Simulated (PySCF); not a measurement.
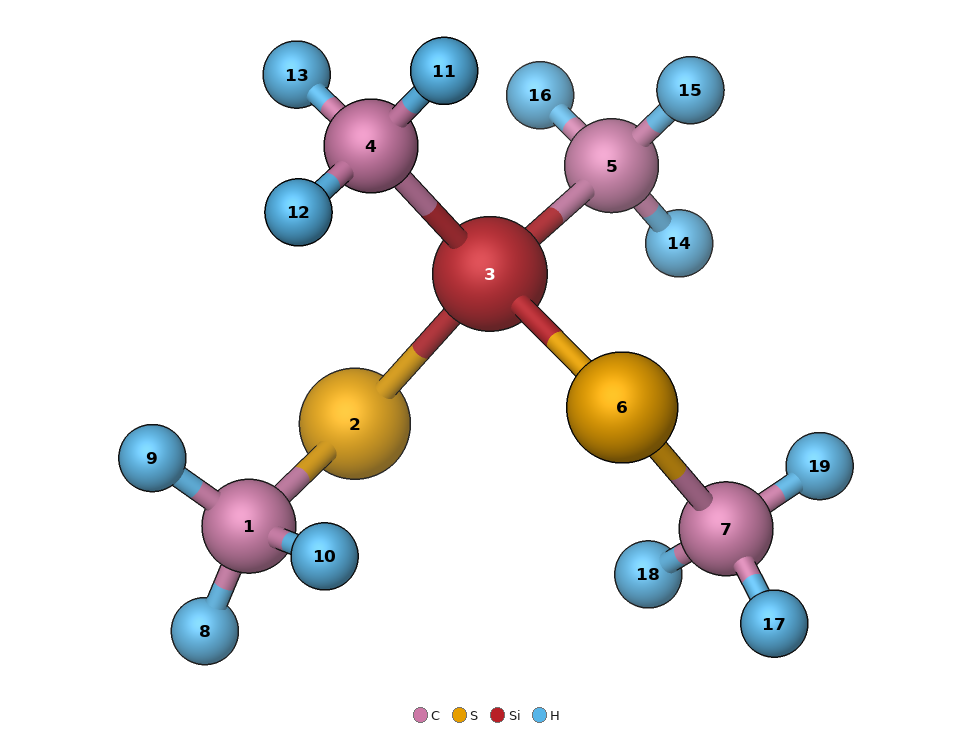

Atoms carry their numbers in the input. The computed structure is the end point of a PBE0-D3(BJ)/def2-SVP optimisation. No frequency run is at hand to confirm it as a minimum.

List the bonds and their lengths. Leave out bonds to hydrogen.

| bond | length (Å) | order |
| --- | --- | --- |
| C1–S2 | 1.821 | single |
| S2–Si3 | 2.151 | single |
| Si3–C4 | 1.871 | single |
| Si3–C5 | 1.871 | single |
| Si3–S6 | 2.150 | single |
| S6–C7 | 1.821 | single |

The PBE0-D3(BJ)/def2-SVP geometry optimisation behind this (19 atoms in its input) took 2.3 min of wall time on one thread (processor not recorded).
